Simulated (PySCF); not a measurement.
**One shape, several levels: C2H3ClGe (SMILES C#[C][GeH2][Cl])**

We compute a comparison of 5 runs (HF/STO-3G, PBE0/STO-3G, B3LYP/6-31G*, TPSSh/6-311G**, B3LYP/def2-TZVP) of C2H3ClGe. 

Program for the calculation: PySCF 2.14.0.

## Step 1: The molecule

The species is C2H3ClGe (7 atoms), meant as a singlet with charge 0. SMILES: `C#[C][GeH2][Cl]`. The shape is that of a PBE0-D4/def2-TZVP optimisation.

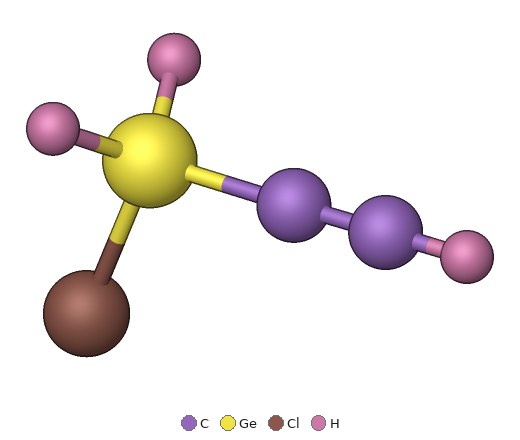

Viewed from a chosen angle; carbon purple, germanium yellow, chlorine brown, hydrogen pink.

## Step 2: Energy and forces at HF/STO-3G (run 1)

geometry.xyz

```xyz
7

C      1.207100    -1.477600     0.742500
C      0.532700    -0.574200     0.318700
Ge    -0.509000     0.860300    -0.338400
Cl    -2.237200     0.030500    -1.312700
H      1.800400    -2.281100     1.115500
H     -1.008200     1.727200     0.818500
H      0.275300     1.646800    -1.389700
```

run.py

```python
# C#[C][GeH2][Cl]
import pyscf.grad
from pyscf import gto, scf

mol = gto.M(
    atom='geometry.xyz',
    spin=0,
    verbose=4,
    max_memory=1860,
    basis='sto-3g',
)

hf = scf.RHF(mol)
hf.conv_tol = 1e-10
hf.kernel()
if not hf.converged:
    hf = hf.newton().run(hf.mo_coeff, hf.mo_occ)

energy = hf.e_tot
print('Final energy', energy)
grad = hf.Gradients().kernel()
hf.analyze()
```

On the command line:

```sh
$ OMP_NUM_THREADS=1 python run.py
```

Standard output:

```text
PySCF version 2.14.0

[... 77 lines left out ...]
Total Energy =                       -2582.880700155279555
[... 4 lines left out ...]
DFT Exchange-Correlation Energy =     -117.764697119480616
[... 6 lines left out ...]
MO #5   energy= -45.5507933495706  occ= 2
[... 4 lines left out ...]
MO #10  energy= -7.77005392253217  occ= 2
[... 4 lines left out ...]
MO #15  energy= -4.60679221414612  occ= 2
[... 4 lines left out ...]
MO #20  energy= -0.749243891944932 occ= 2
[... 4 lines left out ...]
MO #25  energy= -0.648068796905349 occ= 2
[... 4 lines left out ...]
MO #30  energy= -0.376380457605755 occ= 2
[... 4 lines left out ...]
MO #35  energy= 0.400160864431484  occ= 0
[... 4 lines left out ...]
MO #40  energy= 1.3990918019808    occ= 0
[... 11 lines left out ...]
pop of  1 C 2pz           1.00691
pop of  2 Ge 1s           2.00000
pop of  2 Ge 2s           1.99993
pop of  2 Ge 3s           1.99996
pop of  2 Ge 4s           1.09940
pop of  2 Ge 2px          1.99999
pop of  2 Ge 2py          1.99999
pop of  2 Ge 2pz          1.99999
pop of  2 Ge 3px          1.99878
pop of  2 Ge 3py          1.99884
pop of  2 Ge 3pz          1.99884
pop of  2 Ge 4px          0.68818
pop of  2 Ge 4py          0.77193
pop of  2 Ge 4pz          0.80912
pop of  2 Ge 3dxy         1.98549
pop of  2 Ge 3dyz         1.98366
pop of  2 Ge 3dz^2        1.99545
pop of  2 Ge 3dxz         1.98739
pop of  2 Ge 3dx2-y2      1.99649
pop of  3 Cl 1s           2.00000
pop of  3 Cl 2s           1.99989
pop of  3 Cl 3s           1.92821
pop of  3 Cl 2px          1.99978
pop of  3 Cl 2py          1.99994
pop of  3 Cl 2pz          1.99992
pop of  3 Cl 3px          1.62061
pop of  3 Cl 3py          1.89515
pop of  3 Cl 3pz          1.86477
pop of  4 H 1s            0.92185
pop of  5 H 1s            1.09018
pop of  6 H 1s            1.09020
 ** Mulliken atomic charges  **
charge of    0C =     -0.06862
charge of    1C =     -0.20746
charge of    2Ge =      0.68657
charge of    3Cl =     -0.30826
charge of    4H =      0.07815
charge of    5H =     -0.09018
charge of    6H =     -0.09020
Dipole moment(X, Y, Z, Debye):  2.29533,  1.29023,  1.28715
```

Run time: 3.3 s. Hardware: 1 thread of Intel Xeon at 2.70GHz, shared host; peak memory 0.12 GiB.

## Step 3: Energy and forces at PBE0/STO-3G (run 2)

input.py

```python
from pyscf import gto, dft

mol = gto.M(
    atom='''
C        1.207100      -1.477600       0.742500
C        0.532700      -0.574200       0.318700
Ge      -0.509000       0.860300      -0.338400
Cl      -2.237200       0.030500      -1.312700
H        1.800400      -2.281100       1.115500
H       -1.008200       1.727200       0.818500
H        0.275300       1.646800      -1.389700
''',
    basis='sto-3g',
    max_memory=1860,
    charge=0,
    verbose=3,
)

calc0 = dft.RKS(mol)
calc0.xc = 'pbe0'
calc0.conv_tol = 1e-10
calc0.grids.level = 5
calc0.kernel()
if not calc0.converged:
    calc0 = calc0.newton().run(calc0.mo_coeff, calc0.mo_occ)

energy = calc0.e_tot
print(f'total energy: {energy:.8f} hartree')
grad = calc0.nuc_grad_method().kernel()
calc0.analyze()
```

On the command line:

```sh
$ OMP_NUM_THREADS=1 python input.py
```

Standard output:

```text
converged SCF energy = -2584.86135088393
total energy: -2584.86135088 hartree
--------------- RKS gradients ---------------
         x                y                z
0 C     0.0074765523    -0.0094047228     0.0046772533
1 C     0.0259452178    -0.0362848780     0.0163882829
2 Ge    -0.0334666245    -0.0011572349    -0.0194048354
3 Cl    -0.0009841346    -0.0013749363    -0.0005255049
4 H    -0.0074211785     0.0097540488    -0.0046649769
5 H    -0.0111008373     0.0201948932     0.0281212446
6 H     0.0195479370     0.0182551648    -0.0245958613
----------------------------------------------
**** MO energy ****
MO #1   energy= -394.584747337737  occ= 2
MO #2   energy= -100.573610830008  occ= 2
MO #3   energy= -48.2120153691905  occ= 2
MO #4   energy= -43.8115190183719  occ= 2
MO #5   energy= -43.8109481620772  occ= 2
MO #6   energy= -43.8105097966915  occ= 2
MO #7   energy= -10.020041192791   occ= 2
MO #8   energy= -9.99832323128667  occ= 2
MO #9   energy= -9.28312469883558  occ= 2
MO #10  energy= -7.03253631749618  occ= 2
MO #11  energy= -7.01899313987065  occ= 2
MO #12  energy= -7.01886822015494  occ= 2
MO #13  energy= -5.67331346709527  occ= 2
MO #14  energy= -3.88694226790864  occ= 2
MO #15  energy= -3.88336315639688  occ= 2
MO #16  energy= -3.88222362544887  occ= 2
MO #17  energy= -0.770168283654315 occ= 2
MO #18  energy= -0.716279316426216 occ= 2
MO #19  energy= -0.557536386049758 occ= 2
MO #20  energy= -0.496765292979232 occ= 2
MO #21  energy= -0.40077613208071  occ= 2
MO #22  energy= -0.386608230639095 occ= 2
MO #23  energy= -0.356373863577764 occ= 2
MO #24  energy= -0.320759058207959 occ= 2
MO #25  energy= -0.315900300928257 occ= 2
MO #26  energy= -0.312552098494672 occ= 2
MO #27  energy= -0.302676496623432 occ= 2
MO #28  energy= -0.301645764345374 occ= 2
MO #29  energy= -0.246111981219326 occ= 2
MO #30  energy= -0.241461470389803 occ= 2
MO #31  energy= -0.236538323639458 occ= 2
MO #32  energy= -0.228395883612655 occ= 2
MO #33  energy= 0.102642805897297  occ= 0
MO #34  energy= 0.159873489000409  occ= 0
MO #35  energy= 0.200547215273458  occ= 0
MO #36  energy= 0.247301955250354  occ= 0
MO #37  energy= 0.291080155157698  occ= 0
MO #38  energy= 0.351877799252677  occ= 0
MO #39  energy= 0.414644038306026  occ= 0
MO #40  energy= 1.07756029616124   occ= 0
 ** Mulliken atomic charges  **
charge of    0C =     -0.08609
charge of    1C =     -0.18291
charge of    2Ge =      0.54314
charge of    3Cl =     -0.25752
charge of    4H =      0.09088
charge of    5H =     -0.05374
charge of    6H =     -0.05376
Dipole moment(X, Y, Z, Debye):  1.98232,  1.23369,  1.10713
```

It took 16 s on 1 thread of Intel Xeon at 2.70GHz, shared host; peak memory 0.44 GiB.

Run 3 isn't shown in full; the table further down has it.

## Step 4: Energy and gradient at TPSSh/6-311G(d,p) (run 4)

job.py

```python
from pyscf import gto, dft

molecule = gto.Mole()
molecule.atom = '''
C      1.207100    -1.477600     0.742500
C      0.532700    -0.574200     0.318700
Ge    -0.509000     0.860300    -0.338400
Cl    -2.237200     0.030500    -1.312700
H      1.800400    -2.281100     1.115500
H     -1.008200     1.727200     0.818500
H      0.275300     1.646800    -1.389700
'''
molecule.max_memory = 1860
molecule.spin = 0
molecule.charge = 0
molecule.basis = '6-311g**'
molecule.verbose = 4
molecule.build()

mf = dft.RKS(molecule, xc='tpssh')
mf.grids.level = 5
mf.conv_tol = 1e-10
mf.kernel()
if not mf.converged:
    mf = mf.newton().run(mf.mo_coeff, mf.mo_occ)

etot = mf.e_tot
print('Final energy', etot)
grad = mf.nuc_grad_method().kernel()
mf.analyze()
```

On the command line:

```sh
$ OMP_NUM_THREADS=1 python job.py
```

Standard output:

```text
PySCF version 2.14.0

[... 104 lines left out ...]
MO #4   energy= -44.1153333930515  occ= 2
[... 11 lines left out ...]
MO #16  energy= -4.36074887047028  occ= 2
[... 11 lines left out ...]
MO #28  energy= -0.377532371337342 occ= 2
[... 11 lines left out ...]
MO #40  energy= 0.115762433609363  occ= 0
[... 11 lines left out ...]
MO #52  energy= 0.452752047293463  occ= 0
[... 11 lines left out ...]
MO #64  energy= 0.853035598007598  occ= 0
[... 11 lines left out ...]
MO #76  energy= 1.22846016320052   occ= 0
[... 11 lines left out ...]
MO #88  energy= 2.15388587516098   occ= 0
[... 11 lines left out ...]
MO #100 energy= 2.66666648998371   occ= 0
[... 11 lines left out ...]
MO #112 energy= 5.8464062506788    occ= 0
[... 11 lines left out ...]
MO #124 energy= 844.547972967384   occ= 0
[... 95 lines left out ...]
pop of  3 Cl 4py          0.00198
pop of  3 Cl 4pz          0.00227
pop of  3 Cl 5px          0.00008
pop of  3 Cl 5py          0.00009
pop of  3 Cl 5pz          0.00009
pop of  3 Cl 6px          0.00013
pop of  3 Cl 6py          0.00010
pop of  3 Cl 6pz          0.00011
pop of  3 Cl 3dxy         0.00226
pop of  3 Cl 3dyz         0.00088
pop of  3 Cl 3dz^2        0.00085
pop of  3 Cl 3dxz         0.00269
pop of  3 Cl 3dx2-y2      0.00178
pop of  4 H 1s            0.81028
pop of  4 H 2s            0.01131
pop of  4 H 3s            0.00435
pop of  4 H 2px           0.00051
pop of  4 H 2py           0.00074
pop of  4 H 2pz           0.00035
pop of  5 H 1s            1.03991
pop of  5 H 2s            0.00524
pop of  5 H 3s            0.00078
pop of  5 H 2px           0.00053
pop of  5 H 2py           0.00099
pop of  5 H 2pz           0.00197
pop of  6 H 1s            1.03992
pop of  6 H 2s            0.00524
pop of  6 H 3s            0.00078
pop of  6 H 2px           0.00092
pop of  6 H 2py           0.00081
pop of  6 H 2pz           0.00175
 ** Mulliken atomic charges  **
charge of    0C =     -0.12859
charge of    1C =     -0.25867
charge of    2Ge =      0.60232
charge of    3Cl =     -0.28868
charge of    4H =      0.17245
charge of    5H =     -0.04941
charge of    6H =     -0.04943
Dipole moment(X, Y, Z, Debye):  1.90787,  0.45047,  1.09173
```

Run time: 74 s. Hardware: 1 thread of Intel Xeon at 2.70GHz, shared host; peak memory 1.3 GiB.

## Step 5: Energy and gradient at B3LYP/def2-TZVP (run 5)

job.py

```python
from pyscf import gto, dft

mol = gto.Mole()
mol.atom = [
    ('C', (1.207100, -1.477600, 0.742500)),
    ('C', (0.532700, -0.574200, 0.318700)),
    ('Ge', (-0.509000, 0.860300, -0.338400)),
    ('Cl', (-2.237200, 0.030500, -1.312700)),
    ('H', (1.800400, -2.281100, 1.115500)),
    ('H', (-1.008200, 1.727200, 0.818500)),
    ('H', (0.275300, 1.646800, -1.389700)),
]
mol.max_memory = 1860
mol.charge = 0
mol.verbose = 4
mol.basis = 'def2-tzvp'
mol.build()

calc0 = dft.RKS(mol, xc='b3lyp')
calc0.grids.level = 5
calc0.conv_tol = 1e-10
calc0.kernel()
if not calc0.converged:
    calc0 = calc0.newton().run(calc0.mo_coeff, calc0.mo_occ)

e_final = calc0.e_tot
print('Final energy', e_final)
grad = calc0.nuc_grad_method().kernel()
calc0.analyze()
```

On the command line:

```sh
$ OMP_NUM_THREADS=1 python job.py
```

Standard output:

```text
PySCF version 2.14.0

[... 99 lines left out ...]
DFT Exchange-Correlation Energy =     -119.313563679400872
[... 16 lines left out ...]
MO #15  energy= -4.43173562927477  occ= 2
[... 14 lines left out ...]
MO #30  energy= -0.318850491487924 occ= 2
[... 14 lines left out ...]
MO #45  energy= 0.199190424642973  occ= 0
[... 14 lines left out ...]
MO #60  energy= 0.469185576389147  occ= 0
[... 14 lines left out ...]
MO #75  energy= 0.911922065983648  occ= 0
[... 14 lines left out ...]
MO #90  energy= 1.42760114326035   occ= 0
[... 14 lines left out ...]
MO #105 energy= 1.93090182121058   occ= 0
[... 14 lines left out ...]
MO #120 energy= 2.33884991732663   occ= 0
[... 14 lines left out ...]
MO #135 energy= 2.92353225437374   occ= 0
[... 14 lines left out ...]
MO #150 energy= 3.76993206637369   occ= 0
[... 14 lines left out ...]
MO #165 energy= 24.9678845631803   occ= 0
[... 136 lines left out ...]
pop of  3 Cl 3dx2-y2      0.00341
pop of  3 Cl 4dxy         0.00017
pop of  3 Cl 4dyz         0.00007
pop of  3 Cl 4dz^2        0.00014
pop of  3 Cl 4dxz         0.00020
pop of  3 Cl 4dx2-y2      0.00020
pop of  3 Cl 4f-3         0.00023
pop of  3 Cl 4f-2         0.00025
pop of  3 Cl 4f-1         0.00004
pop of  3 Cl 4f+0         0.00013
pop of  3 Cl 4f+1         0.00017
pop of  3 Cl 4f+2         0.00020
pop of  3 Cl 4f+3         0.00016
pop of  4 H 1s            0.81042
pop of  4 H 2s            0.00763
pop of  4 H 3s            0.00436
pop of  4 H 2px           0.00044
pop of  4 H 2py           0.00071
pop of  4 H 2pz           0.00024
pop of  5 H 1s            1.04435
pop of  5 H 2s            0.00473
pop of  5 H 3s            0.00066
pop of  5 H 2px           0.00047
pop of  5 H 2py           0.00082
pop of  5 H 2pz           0.00162
pop of  6 H 1s            1.04436
pop of  6 H 2s            0.00473
pop of  6 H 3s            0.00066
pop of  6 H 2px           0.00074
pop of  6 H 2py           0.00067
pop of  6 H 2pz           0.00150
 ** Mulliken atomic charges  **
charge of    0C =     -0.14188
charge of    1C =     -0.26459
charge of    2Ge =      0.64218
charge of    3Cl =     -0.30659
charge of    4H =      0.17619
charge of    5H =     -0.05264
charge of    6H =     -0.05266
Dipole moment(X, Y, Z, Debye):  1.66328,  0.42478,  0.95054
```

It took 98 s on 1 thread of Intel Xeon at 2.70GHz, shared host; peak memory 2.1 GiB.

## Step 6: All runs side by side

```tsv
run	level	integration grid	Cartesian functions	energy (Eh)	dipole moment (D)	HOMO energy (eV)	LUMO energy (eV)	wall time
1	HF/STO-3G	–	no	-2582.880700	2.93	-9.35	7.54	3.3 s
2	PBE0/STO-3G	5	no	-2584.861351	2.58	-6.21	2.79	16 s
3	B3LYP/6-31G* (Cartesian functions)	5	yes	-2614.945303	2.28	-8.00	-0.89	41 s
4	TPSSh/6-311G**	5	no	-2615.165596	2.24	-7.82	-1.28	74 s
5	B3LYP/def2-TZVP	5	no	-2615.296094	1.96	-8.26	-1.04	98 s
```

## Step 7: Results

```
                       quantity           value
            run 5: total energy  -2615.29609 Eh
           run 5: dipole moment          1.96 D
             run 5: HOMO energy        -8.26 eV
             run 5: LUMO energy        -1.04 eV
           run 5: HOMO–LUMO gap         7.22 eV
run 5: largest force on an atom      0.359 eV/Å
```

**Reading.** The dipole moment (its size) runs from 1.96 D (B3LYP/def2-TZVP) to 2.93 D (HF/STO-3G). The two ends differ in method and basis. The HOMO–LUMO gap runs from 6.54 eV (TPSSh/6-311G**) to 16.89 eV (HF/STO-3G). Totals of different functionals can't be ranked against each other. In runs 1, 2 the basis is minimal, so the values are rough. All runs together took 3.9 min, the longest 98 s.
